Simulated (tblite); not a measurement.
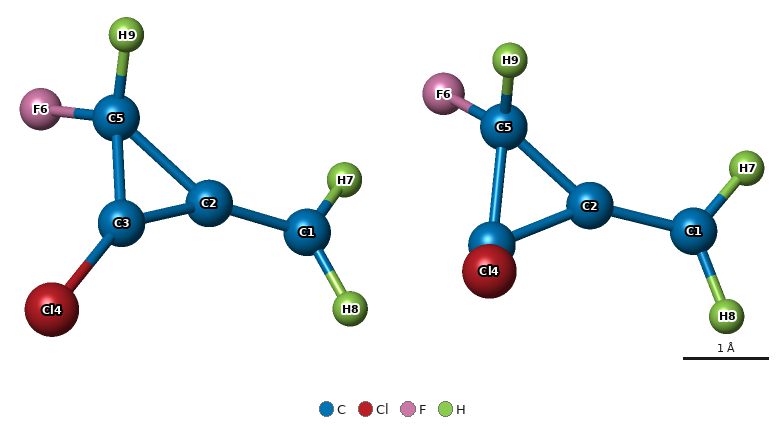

Two geometries of C$_{4}$H$_{3}$ClF (multiplicity 2), drawn at one scale. One is the start of a relaxation, the other its converged end. A ball-and-stick model, seen from a free direction.

Level of theory: tblite, GFN2-xTB geometry optimisation, gas phase. 

Question: Which one is relaxed?

Answer: The left one is the relaxed one. The atom that moves furthest after the best rigid fit is Cl4 (0.76 Å). By element the largest moves are Cl 0.76 Å, C 0.55 Å, H 0.39 Å, F 0.27 Å. Near-neighbour distances that change, for instance: C2–C5 1.388 → 1.501 Å, C3–Cl4 1.730 → 1.666 Å, C1–H8 1.091 → 1.076 Å, C1–C2 1.329 → 1.343 Å. Among the angles between lasting bonds that change: C2–C3–Cl4 119.2° → 150.1°, Cl4–C3–C5 118.1° → 145.3°, C1–C2–C3 146.0° → 152.3°. Over 45 geometry steps the energy falls by 0.669 eV. The run took 0.16 s on 1 thread of Arm Neoverse V2, with other jobs on the host.
